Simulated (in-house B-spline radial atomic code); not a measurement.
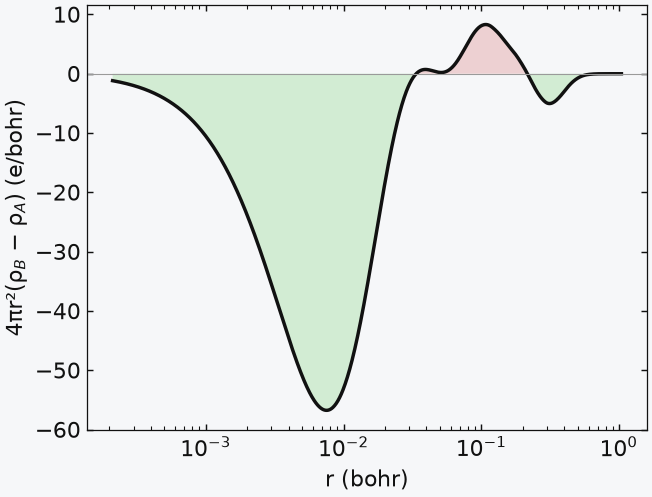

Two charge states of americium were computed: Am⁵⁸⁺ in [Ne] 3s2 3p5 3d10 4s2 4p6 4d2 (3p1/2: 1, 3p3/2: 4, 4d3/2: 0.8, 4d5/2: 1.2); Am⁵⁹⁺ in 1s1 2s2 2p6 3s2 3p6 3d10 4s2 4p5 4d2 (4p1/2: 2, 4p3/2: 3, 4d3/2: 0.8, 4d5/2: 1.2). Theory: Dirac-Hartree-Fock, average of configuration, Fermi nucleus, basis-set limit (computed with an in-house B-spline radial code).

The plot shows the radial density of run B less that of run A; on the logarithmic r axis, areas aren't charges.

> Assign A and B and describe the change of the density.

A is Am⁵⁸⁺ in [Ne] 3s2 3p5 3d10 4s2 4p6 4d2 (3p1/2: 1, 3p3/2: 4, 4d3/2: 0.8, 4d5/2: 1.2); B is Am⁵⁹⁺ in 1s1 2s2 2p6 3s2 3p6 3d10 4s2 4p5 4d2 (4p1/2: 2, 4p3/2: 3, 4d3/2: 0.8, 4d5/2: 1.2). B holds 0.75 electrons more than A where the difference is positive (most at r = 0.11 bohr) and 1.8 electrons fewer where it is negative (most at r = 0.0075 bohr), a net change of −1. The energy of B less that of A is 124.1 keV.

Time and hardware: two timed runs behind this took 0.57 s of wall time each, on one thread (processor not recorded).
